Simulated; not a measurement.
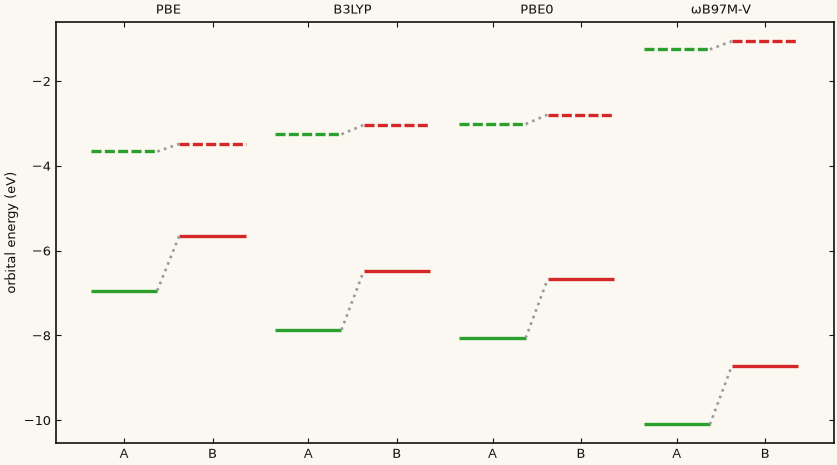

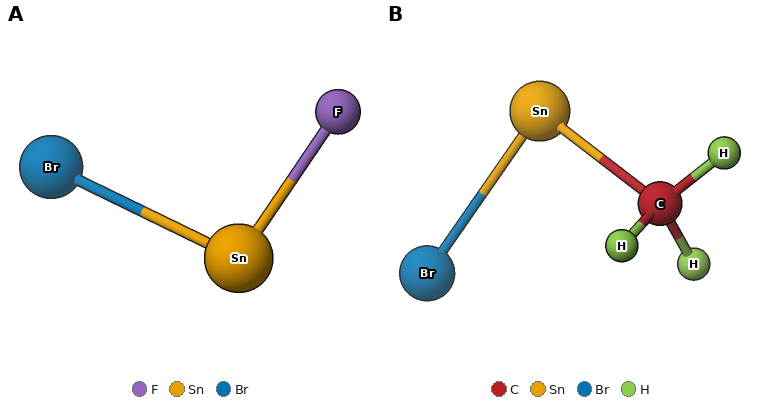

One change: A, SnBrF (SMILES [F][Sn][Br]), becomes B, CH₃BrSn (SMILES [CH3][Sn][Br]). F on Sn is replaced by CH₃. HOMO (solid) and LUMO (dashed) computed in def2-TZVPP at PBE0-D4/def2-TZVP geometries, both minima by their frequencies, gas phase.

> What does the change do to HOMO and LUMO?

PBE: the HOMO rises by 1.30 eV, the LUMO rises by 0.18 eV, and the separation goes from 3.28 to 2.16 eV. B3LYP: the HOMO rises by 1.38 eV, the LUMO rises by 0.22 eV, and the separation goes from 4.61 to 3.45 eV. PBE0: the HOMO rises by 1.40 eV, the LUMO rises by 0.22 eV, and the separation goes from 5.05 to 3.87 eV. ωB97M-V: the HOMO rises by 1.39 eV, the LUMO rises by 0.19 eV, and the separation goes from 8.85 to 7.65 eV.

> Do the functionals agree on the effect?

They agree on the direction for both levels; the HOMO shift lies between 1.30 and 1.40 eV and the LUMO shift between 0.18 and 0.22 eV, while the separations themselves differ by up to 5.6 eV between functionals.

Caveats: core potentials past krypton; spin-orbit coupling is left out, and with Sn it can shift these values.
